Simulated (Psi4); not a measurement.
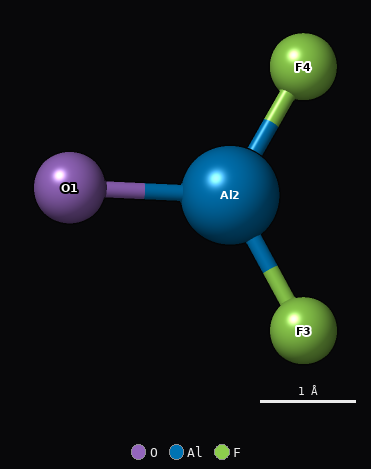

The structure (ball-and-stick view, seen at a tilt; atoms are numbered from 1 in the order of the input). Sticks mark near contacts. Bond lengths as drawn: Al–F 1.63 Å and Al–O 1.72 Å.

# Energy and gradient calculation of AlOF2

The run: energy and gradient calculation of AlOF2, multiplicity 2, SMILES [O][Al]([F])[F]. Method and program: wB97X/def2-TZVP, UKS (Psi4 1.11).

The geometry comes from this level: PBE0-D4/def2-TZVP.

## The input (alf2o.dat)
```
memory 1.6 GB

molecule molecule1 {
  0 2
  O
  Al 1 r2
  F 2 r3 1 a3
  F 2 r4 3 a4 1 d4

  r2 = 1.724837
  r3 = 1.630587
  a3 = 118.95632
  r4 = 1.630566
  a4 = 122.08996
  d4 = 179.9985
  symmetry c1
  no_reorient
  no_com
}

set {
  basis                def2-TZVP
  reference            uks
  puream               true
  e_convergence        1e-09
  d_convergence        1e-08
  scf_type             pk
  dft_radial_points    99
  dft_spherical_points 590
  maxiter              200
}

e_tot, wfn = gradient("wb97x", return_wfn=True)
```

Hardware: 1 thread of AMD EPYC (Zen 3), 24 GiB of memory available, shared host.

Run as:
```bash
psi4 -n 1 alf2o.dat alf2o.out
```

## The program's output
```
Psi4 1.11 release

gradient() will perform analytic gradient computation.

   => Loading Basis Set <=

    Name: DEF2-TZVP
    Role: ORBITAL
    Keyword: BASIS

         ---------------------------------------------------------
                                   SCF
                              UKS Reference
                        1 Threads,   1525 MiB Core
         ---------------------------------------------------------

  ==> Geometry <==

    Molecular point group: c1
    Full point group: C1

    Geometry (in Angstrom), charge = 0, multiplicity = 2:

       Center              X                  Y                   Z               Mass
    ------------   -----------------  -----------------  -----------------  -----------------
         O            0.000008485475    -0.000004093414    -1.754550926271    15.994914619570
         AL           0.000008485475    -0.000004093414    -0.029713926271    26.981538530000
         F            0.000008485475    -1.426749867263     0.759722873843    18.998403162730
         F           -0.000027680540     1.426759127010     0.759647962784    18.998403162730

  Running in c1 symmetry.

  Rotational constants: A =      0.23679  B =      0.21795  C =      0.11349 [cm^-1]
  Rotational constants: A =   7098.80339  B =   6533.88672  C =   3402.32022 [MHz]
  Nuclear repulsion =  149.228779617644250

  Charge       = 0
  Multiplicity = 2
  Electrons    = 39
  Nalpha       = 20
  Nbeta        = 19

  ==> Algorithm <==

  SCF Algorithm Type is PK.
  DIIS enabled.
  MOM disabled.
  Fractional occupation disabled.
  Guess Type is SAD.
  Energy threshold   = 1.00e-09
  Density threshold  = 1.00e-08
  Integral threshold = 1.00e-12

  ==> Primary Basis <==

  Basis Set: DEF2-TZVP
    Blend: DEF2-TZVP
    Number of shells: 46
    Number of basis functions: 130
    Number of Cartesian functions: 150
    Spherical Harmonics?: true
    Max angular momentum: 3

  ==> DFT Potential <==

   => LibXC <=

    Version 7.1.2

   => Composite Functional: WB97X <=

    wB97X Hyb-GGA Exchange-Correlation Functional

    Deriv               =              1
    GGA                 =           TRUE
    Meta                =          FALSE

    Exchange Hybrid     =           TRUE
    MP2 Hybrid          =          FALSE

   => Exchange-Correlation Functionals <=

    1.0000   wB97X range-separated functional

   => Exact (HF) Exchange <=

    0.8423            HF,LR [omega = 0.3000]
    0.1577               HF

   => LibXC Density Thresholds  <==

    XC_HYB_GGA_XC_WB97X:  1.00E-14

   => Molecular Quadrature <=

    Radial Scheme          =       TREUTLER
    Pruning Scheme         =           NONE
    Nuclear Scheme         =       TREUTLER

    Blocking Scheme        =         OCTREE
    BS radius alpha        =              1
    Pruning alpha          =              1
    Radial Points          =             99
    Spherical Points       =            590
    Total Points           =         225435
    Total Blocks           =           1698
    Max Points             =            256
    Max Functions          =            126
    Weights Tolerance      =       1.00E-15

  ==> Integral Setup <==

  Using in-core PK algorithm.
   Calculation information:
      Number of atoms:                   4
      Number of AO shells:              46
      Number of primitives:             87
      Number of atomic orbitals:       150
      Number of basis functions:       130

      Integral cutoff                 1.00e-12
      Number of threads:                 1

  Performing in-core PK
  Using 108770610 doubles for integral storage.
  We computed 475727 shell quartets total.
  Whereas there are 584821 unique shell quartets.

  Computing range-separated integrals for PK
  We computed 475727 wK shell quartets total.
  Whereas there are 584821 wK unique shell quartets.

  ==> DiskJK: Disk-Based J/K Matrices <==

    J tasked:                  Yes
    K tasked:                  Yes
    wK tasked:                 Yes
    Omega:               3.000E-01
    Memory [MiB]:             1029
    Schwarz Cutoff:          1E-12

  Cached 16.7% of DFT collocation blocks in 0.096 [GiB].

  Minimum eigenvalue in the overlap matrix is 6.4569309000E-03.
  Reciprocal condition number of the overlap matrix is 1.5051398758E-03.
    Using symmetric orthogonalization.

  ==> Pre-Iterations <==

  SCF Guess: Superposition of Atomic Densities via on-the-fly atomic UHF (no occupation information).

   -------------------------
    Irrep   Nso     Nmo
   -------------------------
     A        130     130
   -------------------------
    Total     130     130
   -------------------------

  ==> Iterations <==

                        Total Energy        Delta E     RMS |[F,P]|

   @UKS iter SAD:  -516.17208047727706   -5.16172e+02   0.00000e+00
   @UKS iter   1:  -517.34905400996217   -1.17697e+00   5.72788e-03 ADIIS/DIIS
   @UKS iter   2:  -517.33072419569316    1.83298e-02   6.45242e-03 ADIIS/DIIS
   @UKS iter   3:  -517.52050677813475   -1.89783e-01   4.14923e-04 ADIIS/DIIS
   @UKS iter   4:  -517.52134776330445   -8.40985e-04   1.79292e-04 ADIIS/DIIS
   @UKS iter   5:  -517.52159415539870   -2.46392e-04   6.43085e-05 DIIS
   @UKS iter   6:  -517.52164162722306   -4.74718e-05   1.54014e-05 DIIS
   @UKS iter   7:  -517.52164813426964   -6.50705e-06   5.46927e-06 DIIS
   @UKS iter   8:  -517.52164891155689   -7.77287e-07   1.26157e-06 DIIS
   @UKS iter   9:  -517.52164895386841   -4.23115e-08   3.65443e-07 DIIS
   @UKS iter  10:  -517.52164895833084   -4.46244e-09   8.05201e-08 DIIS
   @UKS iter  11:  -517.52164895853082   -1.99975e-10   2.40511e-08 DIIS
   @UKS iter  12:  -517.52164895854150   -1.06866e-11   1.75165e-08 DIIS
   @UKS iter  13:  -517.52164895854389   -2.38742e-12   3.98462e-09 DIIS
  Energy and wave function converged.

  ==> Post-Iterations <==

   Electrons on quadrature grid:
      Nalpha   =   20.0000007264 ; deviation = 7.264e-07
      Nbeta    =   19.0000007997 ; deviation = 7.997e-07
      Ntotal   =   39.0000015261 ; deviation = 1.526e-06

   @Spin Contamination Metric:   3.536518874E-03
   @S^2 Expected:                7.500000000E-01
   @S^2 Observed:                7.535365189E-01
   @S   Expected:                5.000000000E-01
   @S   Observed:                5.000000000E-01

    Orbital Energies [Eh]
    ---------------------

    Alpha Occupied:

       1A    -56.098707     2A    -24.733177     3A    -24.733175
       4A    -19.265535     5A     -4.298122     6A     -2.852327
       7A     -2.846341     8A     -2.845189     9A     -1.304983
      10A     -1.296474    11A     -1.117765    12A     -0.621141
      13A     -0.586929    14A     -0.565254    15A     -0.561383
      16A     -0.552728    17A     -0.546429    18A     -0.526707
      19A     -0.518000    20A     -0.482986

    Alpha Virtual:

      21A      0.022571    22A      0.069490    23A      0.146449
      24A      0.148396    25A      0.241802    26A      0.278877
      27A      0.291914    28A      0.294975    29A      0.328656
      30A      0.336705    31A      0.337994    32A      0.455545
      33A      0.457441    34A      0.568667    35A      0.615897
      36A      0.618602    37A      0.672655    38A      0.692532
      39A      0.742196    40A      0.759321    41A      0.780788
      42A      0.791960    43A      0.796138    44A      0.806568
      45A      0.835215    46A      0.849231    47A      0.920411
      48A      0.923865    49A      0.935689    50A      0.943379
      51A      0.944095    52A      1.021156    53A      1.030871
      54A      1.125605    55A      1.139413    56A      1.159152
      57A      1.257932    58A      1.625037    59A      1.698821
      60A      1.887604    61A      1.963984    62A      2.016548
      63A      2.042367    64A      2.081149    65A      2.114330
      66A      2.212429    67A      2.224611    68A      2.237354
      69A      2.261182    70A      2.430611    71A      2.463385
      72A      2.493835    73A      2.579486    74A      2.679421
      75A      2.733611    76A      2.763758    77A      2.944993
      78A      2.962297    79A      3.282875    80A      3.360926
      81A      3.389296    82A      3.480947    83A      3.626899
      84A      3.718360    85A      3.833047    86A      4.060201
      87A      4.111108    88A      5.158194    89A      5.163160
      90A      5.193136    91A      5.200049    92A      5.209296
      93A      5.227433    94A      5.247835    95A      6.268567
      96A      6.291700    97A      6.532448    98A      6.562130
      99A      6.684815   100A      6.939181   101A      6.939241
     102A      6.945366   103A      6.951462   104A      6.952852
     105A      6.959415   106A      6.962345   107A      6.965184
     108A      6.968184   109A      6.969155   110A      6.972901
     111A      6.976405   112A      6.983013   113A      6.997423
     114A      7.840756   115A      8.364546   116A      8.404997
     117A      8.425232   118A      8.483507   119A      8.582695
     120A      8.599671   121A      8.611744   122A      8.705206
     123A      8.783312   124A      8.831216   125A      9.226856
     126A      9.744489   127A      9.873433   128A     43.216543
     129A     56.761555   130A     56.836749

    Beta Occupied:

       1A    -56.098837     2A    -24.732998     3A    -24.732997
       4A    -19.248313     5A     -4.298269     6A     -2.852509
       7A     -2.846343     8A     -2.845447     9A     -1.304441
      10A     -1.295964    11A     -1.038296    12A     -0.619346
      13A     -0.582580    14A     -0.562072    15A     -0.560984
      16A     -0.546302    17A     -0.538396    18A     -0.492693
      19A     -0.455124

    Beta Virtual:

      20A     -0.098118    21A      0.025660    22A      0.072037
      23A      0.147145    24A      0.161056    25A      0.240629
      26A      0.278009    27A      0.291542    28A      0.296940
      29A      0.329688    30A      0.338421    31A      0.353220
      32A      0.455435    33A      0.459545    34A      0.570316
      35A      0.622357    36A      0.630727    37A      0.673503
      38A      0.695097    39A      0.742756    40A      0.759665
      41A      0.785927    42A      0.795465    43A      0.796790
      44A      0.806017    45A      0.835553    46A      0.848528
      47A      0.925151    48A      0.925338    49A      0.938404
      50A      0.944033    51A      0.944356    52A      1.021574
      53A      1.033191    54A      1.129942    55A      1.150980
      56A      1.161997    57A      1.264975    58A      1.670183
      59A      1.739708    60A      1.890431    61A      1.998032
      62A      2.021328    63A      2.051191    64A      2.081287
      65A      2.115971    66A      2.219399    67A      2.225769
      68A      2.246257    69A      2.263827    70A      2.431817
      71A      2.463626    72A      2.494306    73A      2.615542
      74A      2.680607    75A      2.752818    76A      2.764334
      77A      2.988456    78A      2.999532    79A      3.312151
      80A      3.361059    81A      3.389470    82A      3.483235
      83A      3.631665    84A      3.720642    85A      3.833275
      86A      4.061278    87A      4.111383    88A      5.236317
      89A      5.237494    90A      5.242387    91A      5.246300
      92A      5.247371    93A      5.278890    94A      5.295081
      95A      6.359657    96A      6.409819    97A      6.555229
      98A      6.647294    99A      6.727615   100A      6.939355
     101A      6.940106   102A      6.945841   103A      6.951727
     104A      6.952891   105A      6.959660   106A      6.962931
     107A      6.965705   108A      6.968768   109A      6.969618
     110A      6.973290   111A      6.978618   112A      6.983415
     113A      6.998839   114A      7.842116   115A      8.365301
     116A      8.405732   117A      8.425755   118A      8.484176
     119A      8.583382   120A      8.600038   121A      8.611957
     122A      8.705576   123A      8.783759   124A      8.832378
     125A      9.226315   126A      9.744835   127A      9.873264
     128A     43.244586   129A     56.761738   130A     56.836910

    Final Occupation by Irrep:
              A
    DOCC [    19 ]
    SOCC [     1 ]
    NA   [    20 ]
    NB   [    19 ]

  @UKS Final Energy:  -517.52164895854389

   => Energetics <=

    Nuclear Repulsion Energy =            149.2287796176442498
    One-Electron Energy =               -1017.4361506521516958
    Two-Electron Energy =                 386.2719703541621357
    DFT Exchange-Correlation Energy =     -35.5862482781985889
    Empirical Dispersion Energy =           0.0000000000000000
    VV10 Nonlocal Energy =                  0.0000000000000000
    Total Energy =                       -517.5216489585438921

  UHF NO Occupations:
  HONO-2 :   18  A 1.9993702
  HONO-1 :   19  A 1.9993103
  HONO-0 :   20  A 1.0000000
  LUNO+0 :   21  A 0.0006897
  LUNO+1 :   22  A 0.0006298
  LUNO+2 :   23  A 0.0003951
  LUNO+3 :   24  A 0.0000494

Computation Completed

Properties will be evaluated at   0.000000,   0.000000,   0.000000 [a0]

Properties computed using the SCF density matrix

 Multipole Moments:

 ------------------------------------------------------------------------------------
     Multipole            Electronic (a.u.)      Nuclear  (a.u.)        Total (a.u.)
 ------------------------------------------------------------------------------------

 L = 1.  Multiply by 2.5417464519 to convert [e a0] to [Debye]
 Dipole X            :          0.0000252            0.0000103            0.0000355
 Dipole Y            :         -0.0000042           -0.0000050           -0.0000091
 Dipole Z            :          1.4932059           -1.4141783            0.0790276
 Magnitude           :                                                    0.0790276

 ------------------------------------------------------------------------------------

	total time  =         31 seconds =       0.52 minutes

         ------------------------------------------------------------
                                   SCF GRAD
         ------------------------------------------------------------

  ==> Geometry <==

    Molecular point group: c1
    Full point group: C1

    Geometry (in Angstrom), charge = 0, multiplicity = 2:

       Center              X                  Y                   Z               Mass
    ------------   -----------------  -----------------  -----------------  -----------------
         O            0.000008485475    -0.000004093414    -1.754550926271    15.994914619570
         AL           0.000008485475    -0.000004093414    -0.029713926271    26.981538530000
         F            0.000008485475    -1.426749867263     0.759722873843    18.998403162730
         F           -0.000027680540     1.426759127010     0.759647962784    18.998403162730

  Nuclear repulsion =  149.228779617644250

  ==> Basis Set <==

  Basis Set: DEF2-TZVP
    Blend: DEF2-TZVP
    Number of shells: 46
    Number of basis functions: 130
    Number of Cartesian functions: 150
    Spherical Harmonics?: true
    Max angular momentum: 3

  ==> DirectJKGrad: Integral-Direct SCF Gradients <==

    Gradient:                    1
    J tasked:                  Yes
    K tasked:                  Yes
    wK tasked:                 Yes
    Omega:               3.000E-01
    Integrals threads:           1
    Schwarz Cutoff:          1E-12

  ==> DFT Potential <==

   => LibXC <=

    Version 7.1.2

   => Composite Functional: WB97X <=

    wB97X Hyb-GGA Exchange-Correlation Functional

    Deriv               =              1
    GGA                 =           TRUE
    Meta                =          FALSE

    Exchange Hybrid     =           TRUE
    MP2 Hybrid          =          FALSE

   => Exchange-Correlation Functionals <=

    1.0000   wB97X range-separated functional

   => Exact (HF) Exchange <=

    0.8423            HF,LR [omega = 0.3000]
    0.1577               HF

   => LibXC Density Thresholds  <==

    XC_HYB_GGA_XC_WB97X:  1.00E-14

   => Molecular Quadrature <=

    Radial Scheme          =       TREUTLER
    Pruning Scheme         =           NONE
    Nuclear Scheme         =       TREUTLER

    Blocking Scheme        =         OCTREE
    BS radius alpha        =              1
    Pruning alpha          =              1
    Radial Points          =             99
    Spherical Points       =            590
    Total Points           =         225435
    Total Blocks           =           1698
    Max Points             =            256
    Max Functions          =            126
    Weights Tolerance      =       1.00E-15

  -Total Gradient:
     Atom            X                  Y                   Z
    ------   -----------------  -----------------  -----------------
       1       -0.000000407163     0.000001048586     0.000320409436
       2        0.000001259364     0.000010297503     0.001510631078
       3       -0.000000426517     0.001811456670    -0.001045422009
       4       -0.000000380018    -0.001822826223    -0.001053705184

	total time  =         21 seconds =       0.35 minutes

    Psi4 run time: 0:00:52.97
```

## Results in brief

- outcome: converged
- total energy: −517.521649 hartree
- basis functions: 130
- largest force: 0.108 eV/Å
- ⟨S²⟩: 0.754
- dipole moment: 0.20 D
- wall time: 54 s
- peak memory: 1.1 GiB
